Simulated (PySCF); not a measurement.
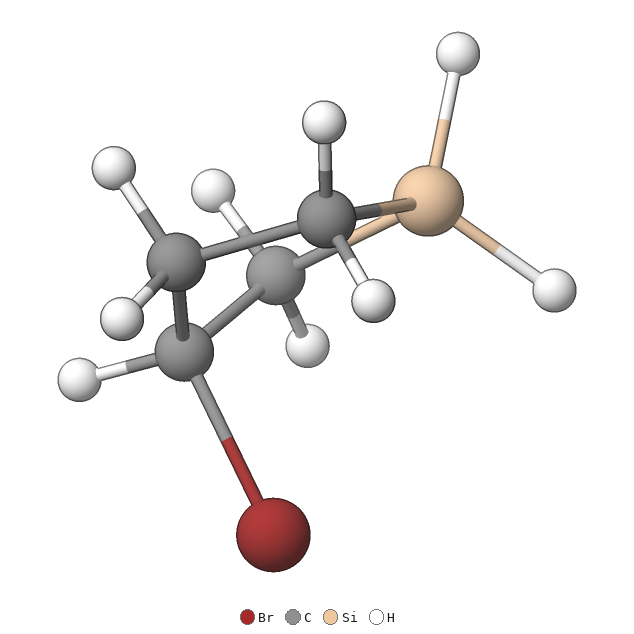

The picture shows a molecular structure as a ball-and-stick model.

Computed geometry: GFN2-xTB optimisation. No frequency run is at hand to confirm it as a minimum.

Description:

The molecule is C4H9BrSi. As SMILES it reads `Br[C@H]1CC[SiH2]C1`. Independent rings (smallest set): 1 of 5 members. Among its groups: C–Br bond, Si–H bond. This geometry has C1 symmetry. Coordination, clear cases only: 4 C tetrahedral.

More results for the same structure follow; atom numbers are the same in all pictures, views and colours differ.

**Electronic properties**

No frequency run is at hand to confirm it as a minimum. Method: ωB97X-D/def2-SVPD, gas phase (PySCF 2.14.0). Excitations: vertical, linear response.

What does the calculation give?

- dipole moment: 2.16 D
- HOMO energy (Kohn–Sham orbital): −9.73 eV
- LUMO energy (Kohn–Sham orbital): 1.54 eV
- HOMO–LUMO gap: 11.27 eV
- mean static polarisability: 91.0 bohr³
- lowest vertical singlet excitation: 6.19 eV
- its oscillator strength: 0.001
- brightest of the 8 lowest singlets: 8.24 eV
- its oscillator strength: 0.08

**Quadrupole coupling**

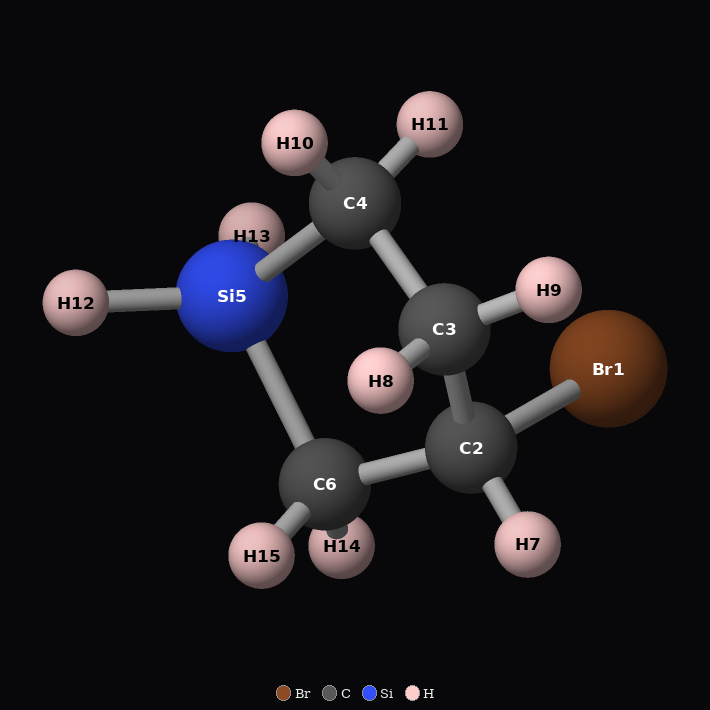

No frequency run is at hand to confirm it as a minimum. Electric field gradients from the ground-state density, PBE0/pcSseg-1 (PySCF 2.14.0), non-relativistic apart from any core potentials.

Give the largest field-gradient component, the quadrupole coupling constant and the asymmetry for 79Br at Br1 (Q = 313 mb), 2H at H7 (Q = 2.86 mb), 2H at H8 (Q = 2.86 mb).

```tsv
atom	V_zz (a.u.)	e²qQ/h (MHz)	η
Br1	7.191	528.8	0.03
H7	0.297	0.200	0.04
H8	0.300	0.202	0.02
```

**Bond orders**

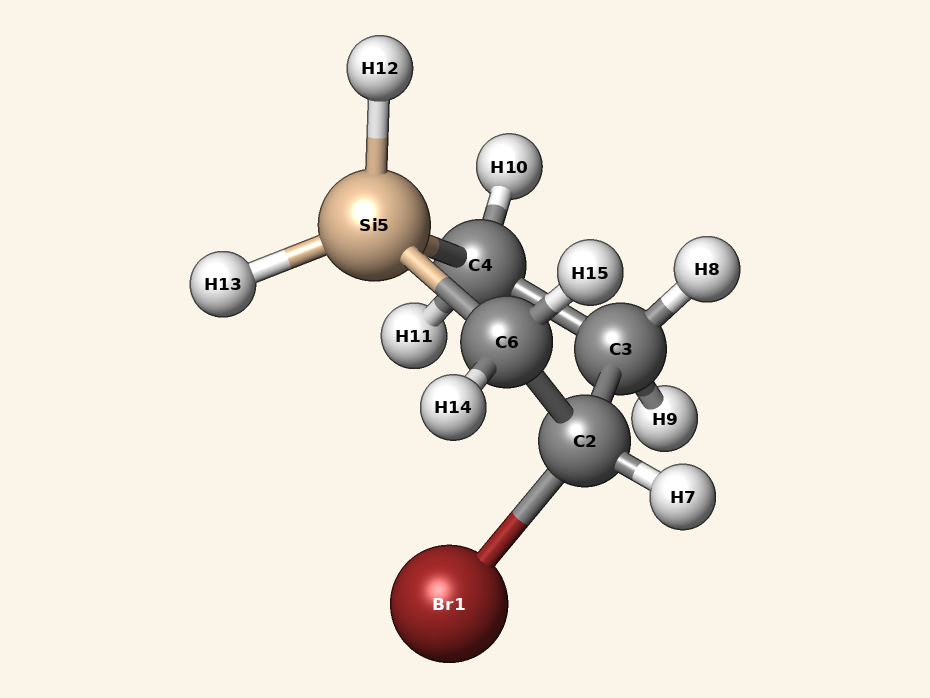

Every bond is drawn as one stick. No frequency run is at hand to confirm it as a minimum. Method: PBE0/pcSseg-1 (PySCF 2.14.0).

List the Mayer bond orders of Br1–C2, C2–C3, C2–C6, C3–C4, C4–Si5, Si5–C6 (bonds between heavy atoms, one of each equivalent set).

```
  bond  Mayer order  length (Å)
Br1–C2         0.99       1.972
 C2–C3         0.98       1.520
 C2–C6         0.97       1.518
 C3–C4         1.01       1.532
C4–Si5         0.91       1.910
Si5–C6         0.90       1.911
```

**NMR shielding**

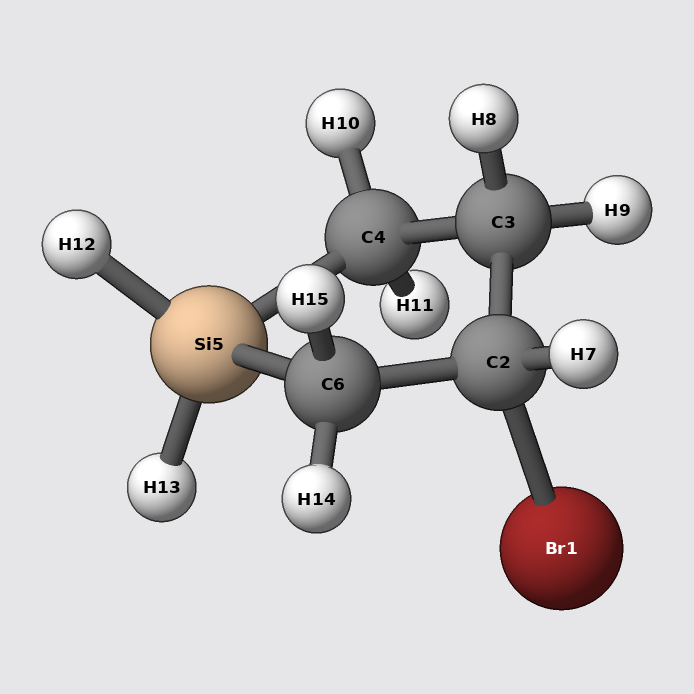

No frequency run is at hand to confirm it as a minimum. Level of theory: GIAO PBE0/pcSseg-1 NMR shielding, non-relativistic, gas phase (PySCF 2.14.0). Principal shieldings σ11 ≤ σ22 ≤ σ33, span Ω = σ33 − σ11, skew κ = 3(σiso − σ22)/Ω.

Give the shielding tensors of the Si atoms.

```csv
atom,σ11,σ22,σ33,σiso,Ω,κ
Si5,330.8,388.0,432.3,383.7,101.5,−0.13
```

Shieldings and span in ppm.

The geometry is semi-empirical. Around Br, Si such bond lengths and angles can be off by a tenth of an ångström or more and by several degrees, and values that hang on the shape move with them.

Wall times with 15 atoms in the input: PBE0/pcSseg-1 NMR shielding, 45 s; TDDFT wB97X-D/def2-SVPD, 83 s. They ran on one thread (processor not recorded). Each time covers all that its run computed.
